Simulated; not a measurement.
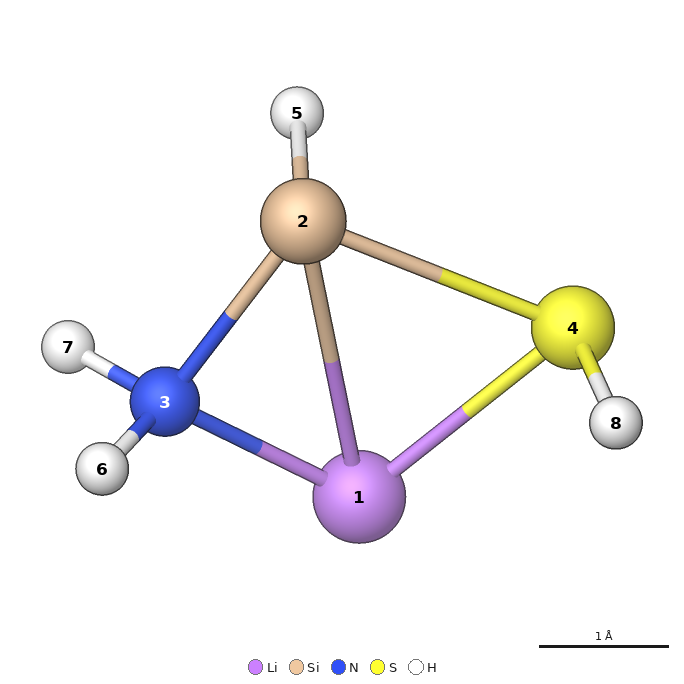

Orthographic view with a scale bar. Computed geometry: PBE-D4/def2-SVP optimisation. No frequency run is at hand to confirm it as a minimum.

Give an XYZ file in the frame of the picture: x to the right, y up, z towards the viewer, origin at the mean of the atomic positions.

```xyz
8
H4LiNSSi
Li   0.38  -1.14  -1.01
Si  -0.06   1.00   0.73
N   -1.13  -0.40  -0.09
S    2.04   0.17  -0.07
H   -0.10   1.84  -0.58
H   -1.62  -0.92   0.65
H   -1.88   0.02  -0.66
H    2.37  -0.57   1.02
```

A run of the calculation behind this (8 atoms in its input) took 45 s on 2 threads of Intel Xeon Platinum 8259CL. The host was shared, and the program was a development build.
